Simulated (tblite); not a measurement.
# Frequency calculation, with input and output: CH6FNSi

System: CH6FNSi, SMILES NC[SiH2]F.
Method: GFN2-xTB, R-SCC (tblite 0.8.0).

The geometry was optimised with GFN2-xTB.

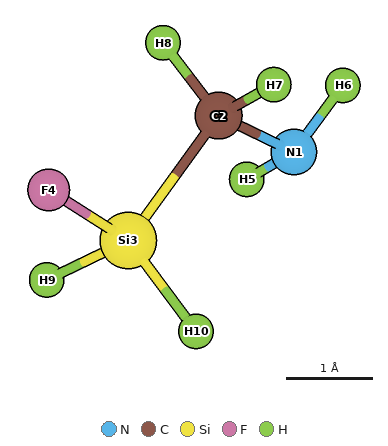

**Figure 1.** The structure (ball-and-stick view, seen at a tilt; atoms are numbered from 1 in the order of the input).

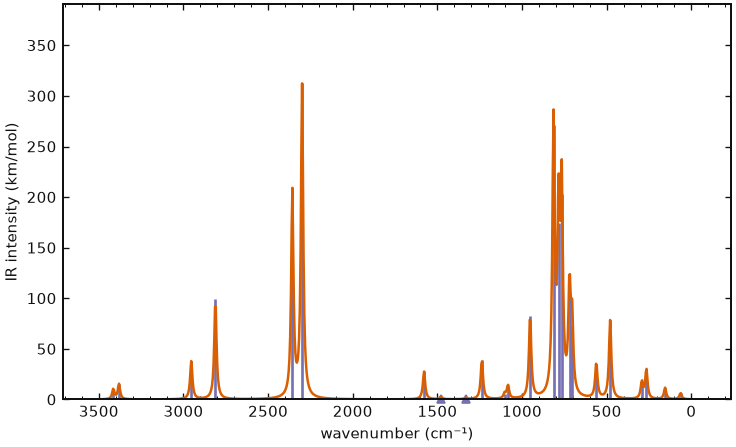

**Figure 2.** Harmonic infrared spectrum, unscaled: sticks (degenerate modes added up, dark ones marked on the axis) with a Lorentzian envelope of 16 cm⁻¹ full width, scaled to the tallest stick. 24 modes from 63 to 3414 cm⁻¹, none imaginary. The strongest line is at 2299 cm⁻¹ (312 km/mol).

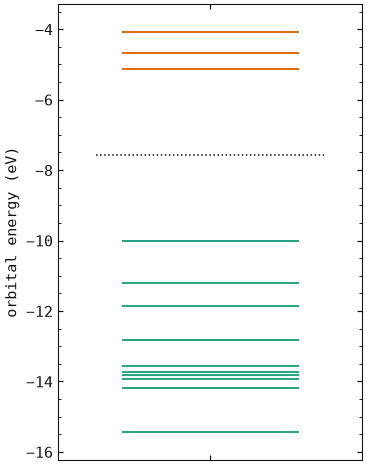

**Figure 3.** Orbital energies near the frontier; the dotted line parts filled from empty levels, and levels within 0.02 eV of each other stand side by side. Highest filled −10.02 eV, lowest empty −5.13 eV, 4.89 eV apart.

The input that produced these results follows, with the program's output.

### Input file (script.py)
```python
import json
import numpy as np
from tblite.interface import Calculator
from tblite.interface import symbols_to_numbers
from ase.data import atomic_masses

symbols = list(map(str, np.loadtxt("input.xyz", skiprows=2, usecols=0, dtype=str, ndmin=1)))
numbers = np.array(symbols_to_numbers(symbols))
positions = np.loadtxt("input.xyz", skiprows=2, usecols=(1, 2, 3), ndmin=2) / 0.529177210903

xtb = Calculator("GFN2-xTB", numbers, positions, charge=0, uhf=0)
xtb.set("verbosity", 0)
xtb.set("accuracy", 0.01)
result = xtb.singlepoint()
h = 0.005  # bohr
n = positions.size
H, D = np.zeros((n, n)), np.zeros((n, 3))
for a in range(n):
    g, d = [], []
    for sign in (1, -1):
        x = positions.ravel().copy()
        x[a] += sign * h
        xtb.update(x.reshape(-1, 3))
        y = xtb.singlepoint()
        g.append(y.get('gradient').ravel())
        d.append(y.get('dipole'))
    H[a], D[a] = (g[0] - g[1]) / (2 * h), (d[0] - d[1]) / (2 * h)
mass = np.repeat(atomic_masses[numbers], 3)
H = (H + H.T) / 2 / np.sqrt(np.outer(mass, mass))
# project out translations and rotations
com = positions - atomic_masses[numbers] @ positions / atomic_masses[numbers].sum()
T = [np.tile(v, len(numbers)) for v in np.eye(3)] + [np.cross(com, v).ravel() for v in np.eye(3)]
U, sv, _ = np.linalg.svd((np.array(T) * np.sqrt(mass)).T)
Q = U[:, (sv > 1e-3 * sv.max()).sum():]
w, V = np.linalg.eigh(Q.T @ H @ Q)
freq = np.sign(w) * np.sqrt(np.abs(w)) * 5140.487
inten = (((Q @ V).T / np.sqrt(mass)) @ D) ** 2
inten = inten.sum(axis=1) * 974.88
print(f"E = {result.get('energy'):.8f} Eh, max gradient {np.abs(result.get('gradient')).max():.2e} Eh/bohr")
print("mode   frequency/cm^-1   IR/(km/mol)")
for i, (v, s) in enumerate(zip(freq, inten), 1):
    print(f"{i:4d} {v:14.2f} {s:14.3f}")
zpe = freq[freq > 0].sum() / 2 / 219474.63
print(f"imaginary modes: {(freq < -10).sum()}, zero-point energy {zpe:.6f} Eh = {zpe * 27.211386:.4f} eV")
out = {k: np.asarray(result.get(k)).tolist() for k in ("energy", "gradient", "charges", "dipole", "orbital-energies", "orbital-occupations")}
out.update(symbols=symbols, positions=(positions * 0.529177210903).tolist(), frequencies=freq.tolist(), intensities=inten.tolist(), zpe=zpe)
json.dump(out, open("results.json", "w"))
```

### File input.xyz
```
10

N     -0.297375     1.399065     0.606180
C     -0.546611    -0.028350     0.422839
Si     0.836783    -0.826573    -0.609861
F      0.448944    -2.388296    -0.752593
H     -0.294684     1.873550    -0.289718
H     -1.029435     1.819026     1.170200
H     -0.568616    -0.481031     1.418315
H     -1.530613    -0.235925    -0.031166
H      0.850380    -0.332934    -1.982006
H      2.131225    -0.798520     0.047800
```

Run as:
```bash
python script.py
```

### What the program printed
```
E = -14.62434093 Eh, max gradient 2.51e-05 Eh/bohr
mode   frequency/cm^-1   IR/(km/mol)
   1          63.26          6.184
   2         154.96         11.531
   3         265.36         29.541
   4         292.20         16.675
   5         479.45         78.488
   6         561.17         35.529
   7         704.30         72.688
   8         719.55        104.876
   9         765.72        202.592
  10         784.14        174.867
  11         813.97        271.690
  12         952.21         82.846
  13        1083.01         13.315
  14        1102.44          5.003
  15        1237.27         39.372
  16        1332.98          1.376
  17        1478.12          2.561
  18        1578.80         27.874
  19        2299.28        312.366
  20        2356.80        206.451
  21        2811.27         99.637
  22        2953.76         38.090
  23        3380.91         15.267
  24        3414.35         10.146
imaginary modes: 0, zero-point energy 0.071957 Eh = 1.9580 eV
```

### Results in brief

| quantity | value |
| --- | --- |
| outcome | converged |
| total energy | −14.624341 hartree |
| basis functions | 27 |
| largest force | 0.002 eV/Å |
| HOMO | −10.02 eV |
| LUMO | −5.13 eV |
| zero-point energy | 0.071957 hartree |
| dipole moment | 2.09 D |
| wavenumbers, lowest and highest | 63 and 3414 cm⁻¹ |
| hardware | 1 thread of Intel Xeon @ 2.50GHz (Skylake/Cascade Lake), 189 GiB of memory available, shared host |
| wall time | 2.8 s |
| peak memory | 0.068 GiB |
